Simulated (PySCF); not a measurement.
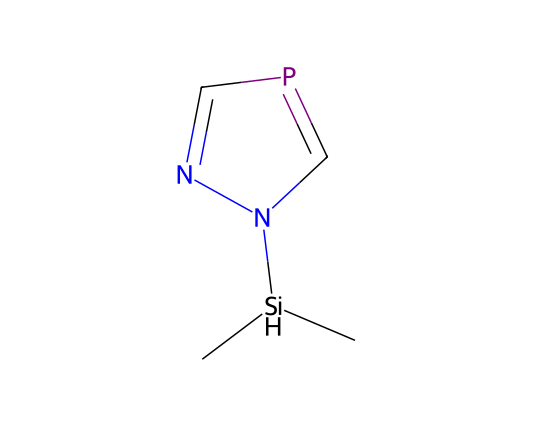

The computed structure is the end point of a GFN2-xTB optimisation. No frequency run is at hand to confirm it as a minimum. Properties computed with PBE0/pcSseg-1, gas phase (PySCF 2.14.0).

Predict the main results.

The species is C₄H₉N₂PSi (`C[SiH](C)n1cpcn1`).
- dipole moment: 2.83 D
- HOMO energy (Kohn–Sham orbital): −6.87 eV
- LUMO energy (Kohn–Sham orbital): −0.48 eV
- HOMO–LUMO gap: 6.40 eV

The geometry is semi-empirical. Around P, Si such bond lengths and angles can be off by a tenth of an ångström or more and by several degrees, and values that hang on the shape move with them.

Timing: the PBE0/pcSseg-1 NMR shielding run behind this (17 atoms in its input) took 31 s of wall time on one thread of Intel Xeon Platinum 8488C, with a peak memory of 0.86 GiB. The host was shared, so the time is rough.
